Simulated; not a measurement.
# From HSE06 to G0W0: MoSO (2H monolayer (Janus)), part 2 of 2

How far does one-shot GW move the HSE06 gap of MoSO (2H monolayer (Janus))?

HSE06, then G0W0 on it, plane waves, PAW. Known limits of the many-body steps: finite bands, screening cutoff and k mesh; no spin-orbit coupling in G0W0.

So far. Step 2 (HSE06 levels on the mesh and at listed points): Over mesh and listed points the gap is 1.635 eV, from k = Γ to k = (0.333, 0.333, 0.000). The least direct gap found is 2.696 eV, at k = (0.333, 0.333, 0.000). The program's warnings for this run: metallic iterate.

In doubt: masses and optical values from hybrid runs of this build are listed as unsure (step 3), which bears on the screening that GW takes from such a start.

### 3. G0W0 on the 6×6×1 mesh

G0W0 replaces the xc potential by a self-energy built once from the orbitals of the start. Levels are corrected in the window of bands that the input names, at points of the mesh.

This step: G0W0 on HSE06, plane waves, PAW; PAW set soft_1.

Contents of input.yaml:

```yaml
crystal:
  lattice:
    - [3.0000149636, 0.0, 0.0]
    - [-1.5000074818, 2.5980891702, 0.0]
    - [0.0, 0.0, 28.8]
  atoms:
    - { symbol: Mo, position: [0.3333333333, 0.6666666667, 0.5083329186] }
    - { symbol: O, position: [0.6666666667, 0.3333333333, 0.5482210235] }
    - { symbol: S, position: [0.6666666667, 0.3333333333, 0.4517789765] }
  periodic: [true, true, false]
kpoints:
  mp_grid: { grid: [6, 6, 1] }
hamiltonian:
  xc: hse06
  pseudopotentials: { kind: paw, paw: { folder: soft_1 } }
scf:
  occupations: { method: fixed }
gw:
  n_empty_bands: 202
  ecut_chi: 54.0
  qp_bands: [v2, c2]
  qp_kpoints: band_edges
  screening: { model: contour_deformation }
```

Started as:

```console
dft run input.yaml --threads 4 --pin off --max-ram 17510MiB --backend cpu --events-out ev --progress --plain --runs-dir out
```

Numbers of over 12 decimals in the logs are rounded to 6 here.

The program printed:

```text
[...]
Crystal: 3 atoms, lattice volume = 224.476 Å³
Basis set: ecut = 420 eV, 4249 PW (Γ)
Bands: 17, of which v1, the nominal top of the filled ones, is band 13 counted from 1 (12 counted from 0)
Symmetry: 6 space group operations
[...]
k-points: 7 of 36 (time reversal used)
[...]
SCF iter   9: F=-6426.995319 eV  HF=-6426.995321 eV  |F-HF|=1.36e-6  |Δ(HF+E_count)|=   4.46e-5  Δρ=4.59e-5  dr2=3.05e-6  ethr=1.09e-6  ⟨swp⟩=2.9  Hψ=273  notcnv=0
SCF 1 stopped early in 9 iterations: F = -6426.995319 eV  dr2 = 3.05e-6
[...]
Frozen-core exchange: fock
SCF iter   1: F=—  HF=-6429.070922 eV  |F-HF|=—  |Δ(HF+E_count)|=         —  Δρ=7.49e-3  dr2=2.38e-1  ethr=1.17e-7  ⟨swp⟩=9.6  Hψ=788  notcnv=0
[...]
SCF iter   8: F=-6429.029123 eV  HF=-6429.029123 eV  |F-HF|=1.22e-7  |Δ(HF+E_count)|=   3.17e-6  Δρ=5.15e-6  dr2=1.01e-6  ethr=3.60e-8  ⟨swp⟩=3.0  Hψ=305  notcnv=0
SCF 2 stopped early in 8 iterations: F = -6429.029123 eV  dr2 = 1.01e-6
hybrid outer 1: dexx = +1.164e-2 eV, tail = 1.89e-5 eV
[...]
Frozen-core exchange: fock
SCF iter   1: F=—  HF=-6429.029041 eV  |F-HF|=—  |Δ(HF+E_count)|=         —  Δρ=2.75e-5  dr2=1.24e-6  ethr=3.64e-7  ⟨swp⟩=3.0  Hψ=305  notcnv=0
[...]
SCF iter   3: F=-6429.029041 eV  HF=-6429.029041 eV  |F-HF|=2.82e-8  |Δ(HF+E_count)|=   4.85e-7  Δρ=6.12e-6  dr2=5.07e-8  ethr=3.01e-10  ⟨swp⟩=4.1  Hψ=376  notcnv=0
SCF 3 converged in 3 iterations: F = -6429.029041 eV  dr2 = 5.07e-8
[...]
NSCF: frozen V_eff on 7 k-points
Exchange-term sweep: 0 of 7 (spin, k) points
Exchange-term sweep: 1 of 7 (spin, k) points
Exchange-term sweep: 2 of 7 (spin, k) points
Exchange-term sweep: 3 of 7 (spin, k) points
Exchange-term sweep: 4 of 7 (spin, k) points
Exchange-term sweep: 5 of 7 (spin, k) points
Exchange-term sweep: 6 of 7 (spin, k) points
Exchange-term sweep: 7 of 7 (spin, k) points
G₀W₀ screening: q 1/7
[... further progress lines ...]
[...]
Free energy (F): -6429.029041 eV
Frozen-core exchange: fock
[...]
Internal energy: -6429.029041 eV  (E = F + TS)
E sigma→0 (E₀):  -6429.029041 eV
Fermi energy:    -6.381900 eV
[...]
--- Band table (eV; the first three rows and the last of 7) ---
  k-point 0: bands = [... 9 lower, -10.0594, -8.7999, -8.7999, -6.3819, -3.5036, -3.5036]
  k-point 1: bands = [... 9 lower, -10.4577, -9.2506, -9.1255, -7.0097, -3.8428, -3.5899]
  k-point 2: bands = [... 9 lower, -11.6929, -9.5528, -9.0594, -7.9453, -3.9094, -3.7203]
  k-point 6: bands = [... 9 lower, -11.8373, -10.7200, -9.8838, -7.4431, -4.7471, -2.7134]
  the weakly bound empty levels are not read free of the cell's end (exact_exchange)
  guard bands above this table: 2 of the run's 17 bands. The solve was not asked for them (output.publish_guard_bands: true or output.eigenvalues: true publishes all)
--- G₀W₀: contour deformation, 6 samples at zero and on the imaginary axis and 2 off it, 36 q-points, 202 empty bands' worth ---
  eigenvalues of the whole cell's RPA ε∞ on this k-mesh (on a slab, of 1 + 4πα/V) = 1.1386, 2.9943, 2.9943; static W/v taken at q = 0 is 0.538428
  gw.qp_kpoints: band_edges: 6 of 7 stored k-points solved, in 1 pass; an edge of the gap read off the rows below is read off those points alone
    valence top: of the k-points left out ik 5 came nearest to being solved in a further pass, in band 13 (counted from 1, as in the quasiparticle table): it holds the edge there only if its correction is more favourable than any solved in that band by at least 1.245 eV; those differ by 0.092 eV
    conduction bottom: of the k-points left out ik 5 came nearest to being solved in a further pass, in band 14 (counted from 1, as in the quasiparticle table): it holds the edge there only if its correction is more favourable than any solved in that band by at least 0.528 eV; those differ by 0.128 eV
    ik  band        ε_KS         Σx   Σc(E_QP)       V_xc       Z   E_QP_lin       E_QP  E_QP is
     0    12     -8.7999   -20.9981     1.8507   -19.5673  0.7501    -8.3836    -8.3801  root
     0    13     -6.3819   -21.4088     1.4999   -20.3315  0.7502    -5.9617    -5.9593  root
     0    14     -3.5036   -16.3060    -3.7599   -20.9527  0.7458    -2.5984    -2.6169  root
     0    15     -3.5036   -16.3060    -3.7599   -20.9527  0.7458    -2.5984    -2.6169  root
     1    12     -9.1255   -20.4650     1.8678   -18.9786  0.7480    -8.7472    -8.7441  root
     1    13     -7.0097   -21.7542     1.7297   -20.4822  0.7467    -6.5552    -6.5520  root
     1    14     -3.8428   -14.2548    -3.5528   -18.5868  0.7555    -3.0501    -3.0637  root
     1    15     -3.5899   -15.8832    -3.5076   -20.2537  0.7455    -2.7094    -2.7271  root
     2    12     -9.0594   -20.5055     2.1945   -18.6714  0.7510    -8.7013    -8.6989  root
     2    13     -7.9453   -21.0142     1.8891   -19.5498  0.7427    -7.5240    -7.5207  root
     2    14     -3.9094   -14.4966    -3.7113   -18.9789  0.7508    -3.1244    -3.1385  root
     2    15     -3.7203   -16.0607    -3.8389   -20.7587  0.7454    -2.8437    -2.8613  root
     3    12     -8.8019   -20.7517     2.4396   -18.6721  0.7535    -8.4443    -8.4418  root
     3    13     -7.6576   -20.7276     1.8493   -19.2614  0.7504    -7.2771    -7.2746  root
     3    14     -3.6800   -15.4421    -4.0651   -20.2949  0.7395    -2.8756    -2.8923  root
     3    15     -3.5186   -16.7465    -4.2021   -21.8143  0.7394    -2.6331    -2.6529  root
     4    12     -9.1495   -19.9938     2.4608   -17.8096  0.7472    -8.8744    -8.8728  root
     4    13     -7.7239   -21.6389     1.9127   -20.1925  0.7438    -7.2615    -7.2577  root
     4    14     -4.1697   -14.3272    -3.4956   -18.6080  0.7579    -3.3716    -3.3846  root
     4    15     -3.5098   -15.6090    -3.8773   -20.3020  0.7405    -2.6762    -2.6941  root
     6    12     -9.8838   -22.4727     3.4754   -19.4382  0.7201    -9.4476    -9.4429  root
     6    13     -7.4431   -20.0980     0.8867   -19.5854  0.7556    -7.0709    -7.0689  root
     6    14     -4.7471   -16.4167    -3.3034   -20.6187  0.7517    -3.8319    -3.8484  root
     6    15     -2.7134   -13.5156    -4.0995   -18.3605  0.7478    -1.9524    -1.9681  root
```

Elapsed: 2.1 min, on 4 threads of Arm Neoverse V2, shared host; peak memory 2.5 GiB; 6.7 min of CPU time.

Numbers from this step:

```yaml
bands_summed: 215
plane_waves_in_the_screening_matrix: 197
q_points_in_the_mesh: 36
g0w0_gap_over_the_corrected_points: 2.111 eV
k_of_the_valence_top: 0, 0, 0
k_of_the_conduction_bottom: 0.3333, 0.3333, 0
starting_gap_on_the_mesh: 1.635 eV
z_at_the_valence_top: 0.7502
z_at_the_conduction_bottom: 0.7517
least_direct_g0w0_gap_over_the_corrected_points: 3.221 eV
```

Over 6 of 7 irreducible mesh points the G0W0 gap is 2.111 eV, from k = Γ to k = (0.333, 0.333, 0.000). The HSE06 gap of this run on the mesh is 1.635 eV. The two states that bound the G0W0 gap lie that far apart at the start, so the correction of the gap is 2.111 − 1.635 = +0.476 eV. The program's warnings for this run: metallic iterate.

Labels follow the order of the start: v1 is the top filled band, c1 the lowest empty one; levels that stay degenerate share a row, the window can cut a multiplet, doubted levels are not marked in this list, bands outside the window were not corrected, and the list may be a part of the corrected levels. Levels before and after the correction, in eV, zero at the valence-band top of each column:

```csv
,conduction bottom,valence top
HSE06,1.63,0.00
G0W0,2.11,0.00
```

```
                    level  occupation  energy (eV)
HSE06                Γ v2           2       -2.418
HSE06                Γ v1           2        0.000
HSE06             Γ c1-c2           0        2.878
HSE06  (0.333 0.333 0) v2           2       -3.502
HSE06  (0.333 0.333 0) v1           2       -1.061
HSE06  (0.333 0.333 0) c1           0        1.635
HSE06  (0.333 0.333 0) c2           0        3.668
 G0W0                Γ v2           2       -2.421
 G0W0                Γ v1           2        0.000
 G0W0             Γ c1-c2           0        3.342
 G0W0  (0.333 0.333 0) v2           2       -3.484
 G0W0  (0.333 0.333 0) v1           2       -1.110
 G0W0  (0.333 0.333 0) c1           0        2.111
 G0W0  (0.333 0.333 0) c2           0        3.991
```

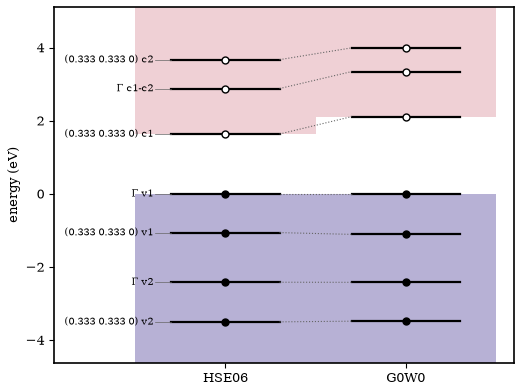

Levels before and after the correction. Shaded: valence and conduction bands. Filled marks are occupied levels, open marks empty ones.

The parts of the quasiparticle energy for the two states that bound the G0W0 gap, in eV on the run's own scale (QP = start + Σx + Σc − Vxc, with Σc at the quasiparticle energy):

| edge | k | band | start | Σx | Σc | Vxc | Z | QP |
| --- | --- | --- | --- | --- | --- | --- | --- | --- |
| valence top | Γ | 13 | −6.382 | −21.409 | 1.500 | −20.331 | 0.750 | −5.959 |
| conduction bottom | (0.333, 0.333, 0.000) | 14 | −4.747 | −16.417 | −3.303 | −20.619 | 0.752 | −3.848 |

For a hybrid start, Vxc holds its share of exact exchange.

### 4. The runs together

Each gap is the least one over the points named; times are wall times on shared hosts, not benchmarks. A G0W0 time includes the run's own self-consistent start. Runs with listed points see these and the mesh alone, so an edge that moves elsewhere is missed.

| level | mesh | files, cutoff | bands summed, screening | points | gap (eV) | valence top | conduction bottom | least direct gap (eV) | time |
| --- | --- | --- | --- | --- | --- | --- | --- | --- | --- |
| HSE06 | 6×6×1 | soft_1 PAW, 420 eV | - | mesh and listed points | 1.635 | Γ | (0.333, 0.333, 0.000) | 2.696 | 32 s |
| G0W0@HSE06 | 6×6×1 | soft_1 PAW, 420 eV | 215, 54 eV | 6 of 7 irreducible mesh points | 2.111 | Γ | (0.333, 0.333, 0.000) | 3.221 | 2.1 min |

### 5. What came out

| Property | Result |
| --- | --- |
| HSE06 gap over mesh and listed points | 1.635 eV, from k = Γ to k = (0.333, 0.333, 0.000) |
| G0W0@HSE06 gap over 6 of 7 irreducible mesh points | 2.111 eV, from k = Γ to k = (0.333, 0.333, 0.000) |
| GW settings | 6×6×1 mesh, 202 empty bands, screening to 54 eV, PAW set soft_1 files |
| known limits | finite bands, screening cutoff and k mesh; no spin-orbit coupling in G0W0 |

What this shows: Over 6 of 7 irreducible mesh points the G0W0 gap is 2.111 eV, from k = Γ to k = (0.333, 0.333, 0.000). The HSE06 gap of this run on the mesh is 1.635 eV. The two states that bound the G0W0 gap lie that far apart at the start, so the correction of the gap is 2.111 − 1.635 = +0.476 eV. The valence state moves by −5.959 − (−6.382) = +0.423 eV and the conduction state by −3.848 − (−4.747) = +0.899 eV, on the run's own scale; how far single levels stand from their limit in bands is not shown. Both edges that HSE06 shows over mesh and listed points lie at k points where levels were corrected. Levels at other points were not corrected, so a lower G0W0 gap elsewhere in the zone is not ruled out. No second run with other bands and screening cutoff is shown, so the distance to the basis limit is not known. On another start, G0W0@PBE runs of this series (6×6×1 mesh, soft_1 PAW; not shown as steps) give 2.120 eV with 84 bands and 27 eV, 1.913 eV with 215 bands and 54 eV, 1.880 eV with 448 bands and 90 eV and 1.900 eV with 812 bands and 135 eV. G0W0 on other starts in this series, not shown as steps and not all at these settings: 1.913 eV on PBE (6×6×1, soft_1 PAW, 215 bands, 54 eV). Two runs of this series at another level, not shown as steps, test spin-orbit coupling. PBE+SOC against PBE: 1.083 − 1.088 = −0.005 eV, with the same mesh, set of files (read in its fully relativistic form for the spin-orbit run) and cutoff, and both edges at the same k points. What spin-orbit coupling does to the G0W0 levels was not computed, so no sum with the G0W0 gap is formed. For the G0W0 step: the program's warnings for this run: metallic iterate. The G0W0 runs are scalar-relativistic. No pair of G0W0 runs that differ in the mesh alone is shown (6×6×1 is a supercell whose nearest images lie 18 Å apart), so the error from the mesh is not known here. G0W0 is shown with one set of atomic data (soft_1 PAW), so the error from the files is not known here.

[Paths, hosts, dates, memory and timing lines, banners, echoed tables and standing remarks are left out of the program output.]

[Logs are printed without paths, hosts, clocks, repeated set-up lines and the standing remarks that a program may print on its own settings, such as how far it seeks lower states.]

[Runs of the session that timed out or met a known fault of the program may be left out.]

[Cells called generated may have been cut or substituted from an entry of the Crystallography Open Database or the Materials Project.]

[Hosts, paths, dates, database ids (printed as entryN), source tags and the programs' standing remarks are cut or masked in the printed files.]
